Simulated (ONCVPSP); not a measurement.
# Pseudopotential generation, with input and output: B

Boron (B, Z = 5), core [He], reference valence 2s2 2p1, valence charge 3. Computed at this level: ONCV potential, PBEsol, scalar-relativistic, made with ONCVPSP 4.0.1.

## Results in brief

- outcome: generated
- cutoffs needed: 13 Ha and 16 Ha (the cutoffs at which the residual kinetic energy of the hardest occupied pseudo-wave falls to 1 and 0.1 mHa per electron)
- ghost test: no bound ghost flagged; GHOST(+) flagged for p at 65.6 eV
- largest excitation error: +144 meV (all-electron minus pseudo) for 2s1 2p0, out of 4 test configurations
- range over which the phases arctan(r R′/R) at the test radius agree within 0.05 rad (a looser test near the poles than one of phase shifts): s: up to about 4.7 Ha; p: up to about 2.1 Ha; d: not judged, local potential alone; f: not judged, local potential alone
- hardware: 1 CPU thread, shared host
- wall time: 2.3 s

## The input
```
# ATOM AND REFERENCE CONFIGURATION
# atsym  z   nc   nv     iexc    psfile
  B 5.00    1    2  -116133      upf
#
#   n    l    f
    1    0    2.00
    2    0    2.00
    2    1    1.00
#
# PSEUDOPOTENTIAL AND OPTIMIZATION
# lmax
    1
#
#   l,   rc,      ep,       ncon, nbas, qcut
    0    1.20    0.00    4    8    6.00
    1    2.60    0.00    4    9    5.90
#
# LOCAL POTENTIAL
# lloc, lpopt,  rc(5),   dvloc0
    4    5    0.85    0.00
#
# VANDERBILT-KLEINMAN-BYLANDER PROJECTORs
# l, nproj, debl
    0    2    0.90
    1    2    1.20
#
# MODEL CORE CHARGE
# icmod, fcfact, rcfact
    0    0.00    0.00
#
# LOG DERIVATIVE ANALYSIS
# epsh1, epsh2, depsh
   -2.00    5.00    0.02
#
# OUTPUT GRID
# rlmax, drl
    6.00    0.01
#
# TEST CONFIGURATIONS
# ncnf
    4
# nvcnf
#   n    l    f
    2
    2    0    2.00
    2    1    0.00
#
    2
    2    0    1.00
    2    1    0.00
#
    2
    2    0    2.00
    2    1    0.50
#
    2
    2    0    0.00
    2    1    3.00
#
```

Launched with:
```bash
oncvpsp.x < B.dat > B.out
```

## Log (extracts)
```
ONCVPSP  (Optimized Norm-Conservinng Vanderbilt PSeudopotential)
scalar-relativistic version 4.0.1

#   n    l    f        energy (Ha)
    1    0    2.00    -6.5983106E+00
    2    0    2.00    -3.4401757E-01
    2    1    1.00    -1.3065645E-01

Reference configufation results
  iterations    23
  all-electron total energy (Ha)   -2.44697267D+01

Begin loop to  construct optimized pseudo wave functions
and semi-local pseudopoentials for all angular momenta

   Wellstate for l =  0  n =  3
     eigenvalue =   0.5560
     asymptotic potential =   1.0560
     half-point radius =  4.0686

Calculating optimized projector #   1

 for l=   0

    Fraction of norm inside rc  0.182953
    Optimizing pswf for qcut=   6.00 a_B^-1,  ecut=  18.02 Ha
    Residual kinetic energy error=  3.66D-05 Ha

    Energy error per electron        Cutoff
         Ha          eV             Ha
         0.01000     0.27211        7.42
         0.00100     0.02721       12.61
         0.00010     0.00272       16.34
         0.00001     0.00027       27.92

Calculating optimized projector #   2

 for l=   0

    Fraction of norm inside rc  0.104557
    Optimizing pswf for qcut=   6.00 a_B^-1,  ecut=  18.02 Ha
    Residual kinetic energy error=  3.31D-04 Ha

    Energy error per electron        Cutoff
         Ha          eV             Ha
         0.01000     0.27211        7.15
         0.00100     0.02721       12.38
         0.00010     0.00272       79.51
         0.00001     0.00027      156.04

   Wellstate for l =  1  n =  4
     eigenvalue =   1.0693
     asymptotic potential =   1.5693
     half-point radius =  5.2556

Calculating optimized projector #   1

 for l=   1

    Fraction of norm inside rc  0.673614
    Optimizing pswf for qcut=   5.90 a_B^-1,  ecut=  17.42 Ha
    Residual kinetic energy error=  1.22D-08 Ha

    Energy error per electron        Cutoff
         Ha          eV             Ha
         0.01000     0.27211        6.19
         0.00100     0.02721        9.05
         0.00010     0.00272       11.39
         0.00001     0.00027       13.31

Calculating optimized projector #   2

 for l=   1

    Fraction of norm inside rc  0.234068
    Optimizing pswf for qcut=   5.90 a_B^-1,  ecut=  17.42 Ha
    Residual kinetic energy error=  6.01D-07 Ha

    Energy error per electron        Cutoff
         Ha          eV             Ha
         0.01000     0.27211        8.18
         0.00100     0.02721       11.09
         0.00010     0.00272       13.47
         0.00001     0.00027       15.48

Construct Vanderbilt / Kleinmman-Bylander projectors

B matrix Hermiticity error, ll=   0
   1   2    2.1567E-05

  Orthonormal projector coefficients  1.1483E+01  3.7654E+00

B matrix Hermiticity error, ll=   1
   1   2   -1.6142E-05

  Orthonormal projector coefficients -6.1693E+00 -5.3744E-01

Pseudoatom total energy   -2.569886

Diagnostic tests using Vanderbilt-Kleinman-Bylander pseudopotentials
  1 or more projectors used as specified by nproj input data

   l    rcore       rmatch      e in        delta e   norm test  slope test

   0   1.2071562   1.2438081  -0.3440176  -0.0000010   1.0000165   1.0000088
   0   1.2071562   1.2438081   0.5559824   0.0000084   1.0000907   1.0000907

   1   2.6115779   2.6908711  -0.1306564  -0.0000003   1.0000102   1.0000142
   1   2.6115779   2.6908711   1.0693435   0.0000064   1.0000518   1.0000518

 Testing for bound ghosts
   n   l    E NL Schr. Eq   E Basis Diag.   E Cutoff

   1   0       -0.344019       -0.282580    178.35

   2   1       -0.130657       -0.129462     57.85

 Testing for highly-localized positive-energy ghosts
       l    <radius>/rc     E Basis Diag.   E Cutoff

       1        0.879335        2.409627     57.85  WARNING - GHOST(+)

Test configuration 0

   n   l     f        eae           eps        diff
   1   0  2.0000   -6.59831055
   2   0  2.0000   -0.34401757   -0.34401853   -9.68D-07
   2   1  1.0000   -0.13065645   -0.13065678   -3.29D-07

    Total energies and differences
      AE_ref= -2.44697267D+01  AE_tst= -2.44697267D+01  dif=  0.00D+00
      PS_ref= -2.56988601D+00  PS_tst= -2.56988601D+00  dif=  4.00D-15
      PSP excitation error= -4.00D-15

Test configuration 1

   n   l     f        eae           eps        diff
   1   0  2.0000   -7.07542929
   2   0  2.0000   -0.71213256   -0.70973595    2.40D-03

    Total energies and differences
      AE_ref= -2.44697267D+01  AE_tst= -2.41706085D+01  dif=  2.99D-01
      PS_ref= -2.56988601D+00  PS_tst= -2.27211398D+00  dif=  2.98D-01
      PSP excitation error=  1.35D-03

Test configuration 2

   n   l     f        eae           eps        diff
   1   0  2.0000   -7.71810875
   2   0  1.0000   -1.14948505   -1.14337356    6.11D-03

    Total energies and differences
      AE_ref= -2.44697267D+01  AE_tst= -2.32422603D+01  dif=  1.23D+00
      PS_ref= -2.56988601D+00  PS_tst= -1.34772248D+00  dif=  1.22D+00
      PSP excitation error=  5.30D-03

Test configuration 3

   n   l     f        eae           eps        diff
   1   0  2.0000   -6.81220709
   2   0  2.0000   -0.51548085   -0.51496376    5.17D-04
   2   1  0.5000   -0.29434206   -0.29334502    9.97D-04

    Total energies and differences
      AE_ref= -2.44697267D+01  AE_tst= -2.43647926D+01  dif=  1.05D-01
      PS_ref= -2.56988601D+00  PS_tst= -2.46513938D+00  dif=  1.05D-01
      PSP excitation error=  1.87D-04

Test configuration 4

   n   l     f        eae           eps        diff
   1   0  2.0000   -6.67748494
   2   1  3.0000   -0.16202071   -0.16286510   -8.44D-04

    Total energies and differences
      AE_ref= -2.44697267D+01  AE_tst= -2.40413633D+01  dif=  4.28D-01
      PS_ref= -2.56988601D+00  PS_tst= -2.14061630D+00  dif=  4.29D-01
      PSP excitation error= -9.06D-04
```

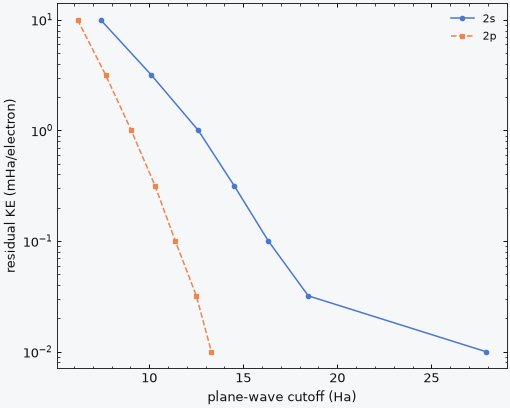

Residual kinetic energy of the pseudo-waves (the first of each channel, and further valence shells) beyond the plane-wave cutoff, as the generator prints it.

- Cutoffs for the occupied states: 13 Ha for 1 mHa and 16 Ha for 0.1 mHa per electron. The first is set by 2s.
- Cutoffs for 1 mHa per electron: 2s: 13 Ha; 2p: 9.0 Ha.
- Hardest wave at 1 mHa per electron: 2s, with rc = 1.20 bohr and qcut = 6 1/bohr. The optimisation minimises, but can't always remove, the kinetic energy above qcut²/2 = 18.0 Ha, and a larger rc would as a rule soften the wave at some cost in transferability.

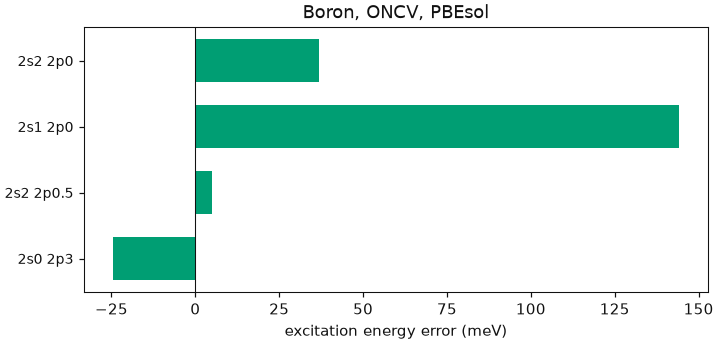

Errors, all-electron minus pseudo, of the energies of valence configurations relative to the unpolarised reference 2s2 2p1.

- Worst configuration: 2s1 2p0 (charge +2): the error is +144 meV on an all-electron energy of +33.40 eV relative to the reference, or 0.43 %.
- Configurations within 10 meV and within 50 meV: 1 and 3 of 4.
- Errors in meV: 2s2 2p0: +37; 2s1 2p0: +144; 2s2 2p0.5: +5.1; 2s0 2p3: -25.

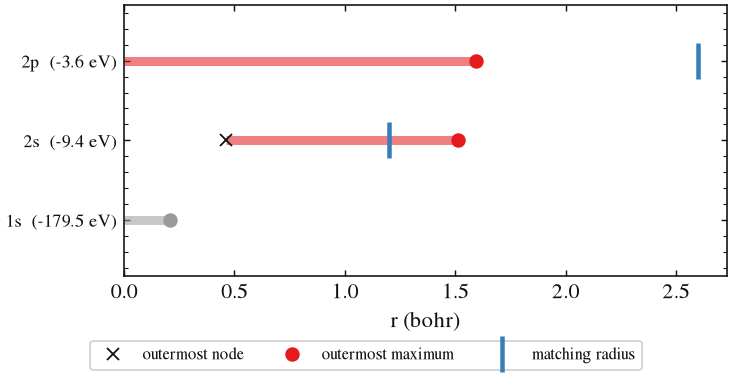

Outer shells of the all-electron reference atom: each bar runs from the outermost node (or the nucleus) to the outermost maximum of u(r); the tick is the radius chosen for the pseudo-wave. Shells without a tick have no pseudo-wave of their own. Levels, nodes and maxima are from ld1.x, scalar-relativistic.

- Radii against the shells: 2s: 1.20 bohr, between node and maximum; 2p: 2.60 bohr, outside the maximum.

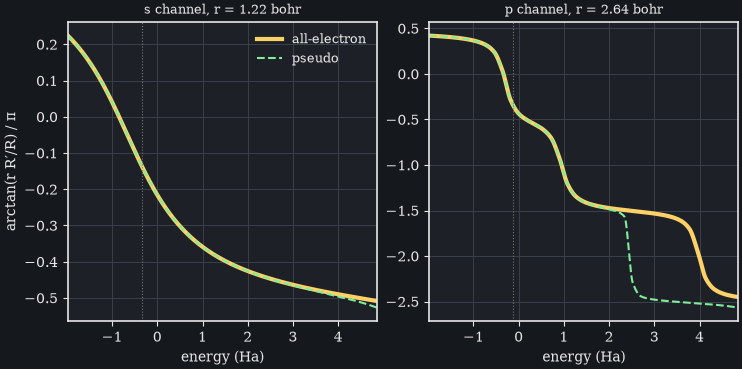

Unwrapped phase arctan(r R′/R) in units of π against energy, all-electron (solid) and pseudo (dashed); the pseudo phase is matched to the all-electron one at the reference energy. Here R(r) is the radial function. A near-vertical step is a level narrower than the spacing of the points behind the curves. The dotted line marks the reference energy of the channel. Not drawn: d: not judged; f: not judged.

- Ghost states: Going away from the reference energies, the phases part by more than π/2 in: p at about 2.4 Ha (above its reference energy, pseudo phase lower, at the flagged ghost). Such a step is either a state that only one of the two atoms has or an ordinary level shifted in energy. The separate test gives: no bound ghost flagged; GHOST(+) flagged for p at 65.6 eV.
- Range over which the phases agree within 0.05 rad: s: up to about 4.7 Ha; p: up to about 2.1 Ha.

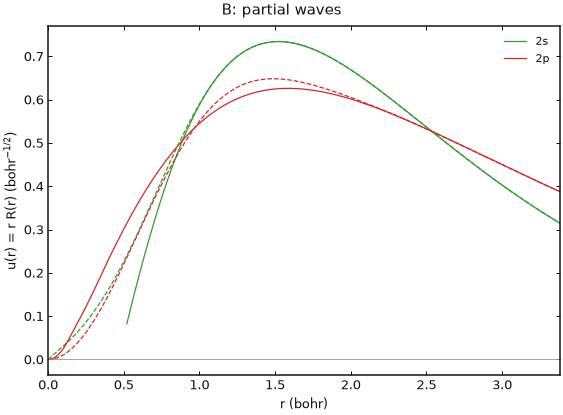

Pseudo-waves (dashed) against the all-electron radial functions (solid). The innermost oscillations of some all-electron curves aren't drawn. Reference configuration 2s2 2p1.

- Matching radii: 2s at 1.20 bohr; 2p at 2.60 bohr. The curves merge smoothly, so the plot gives these only roughly.
- Nodes of the pseudo-waves: 2s has no node; 2p has no node.
- Cutoffs needed: 13 Ha (loose) and 16 Ha (tight), as the cutoffs at which the residual kinetic energy of the hardest occupied pseudo-wave falls to 1 and 0.1 mHa per electron.
